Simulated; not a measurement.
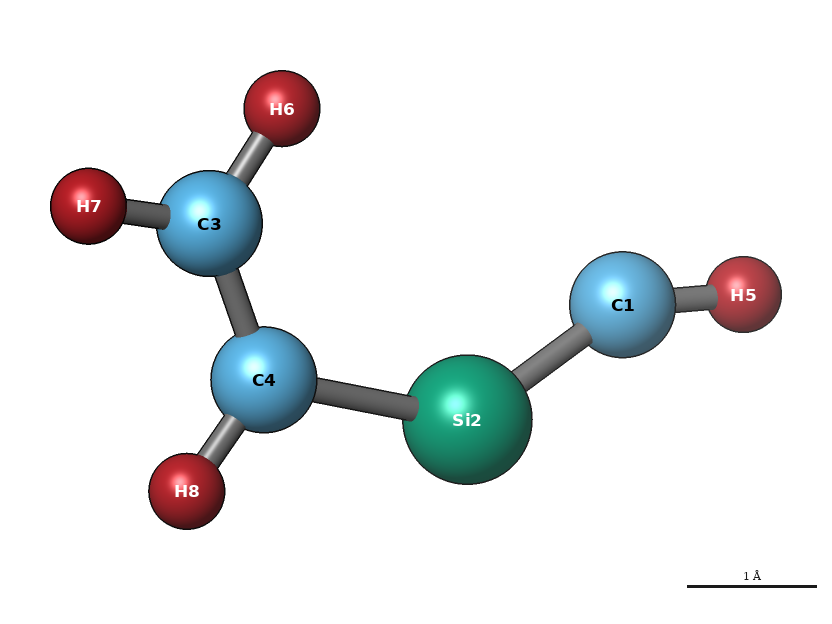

Atoms carry their numbers in the input. Computed geometry: PBE0-D4/def2-TZVP optimisation. No frequency run is at hand to confirm it as a minimum.

Estimate the angles Si2–C1–H5, C1–Si2–C4, C4–C3–H6, C4–C3–H7, H6–C3–H7, Si2–C4–C3, Si2–C4–H8, C3–C4–H8.

```csv
angle,degrees
Si2–C1–H5,150.9
C1–Si2–C4,137.0
C4–C3–H6,122.2
C4–C3–H7,120.8
H6–C3–H7,117.0
Si2–C4–C3,123.3
Si2–C4–H8,117.0
C3–C4–H8,119.6
```

The PBE0-D4/def2-TZVP run behind this (8 atoms in its input) took 19 s of wall time on 2 threads of Arm Neoverse V2. The host was shared, so the time is rough. The program was a development build.
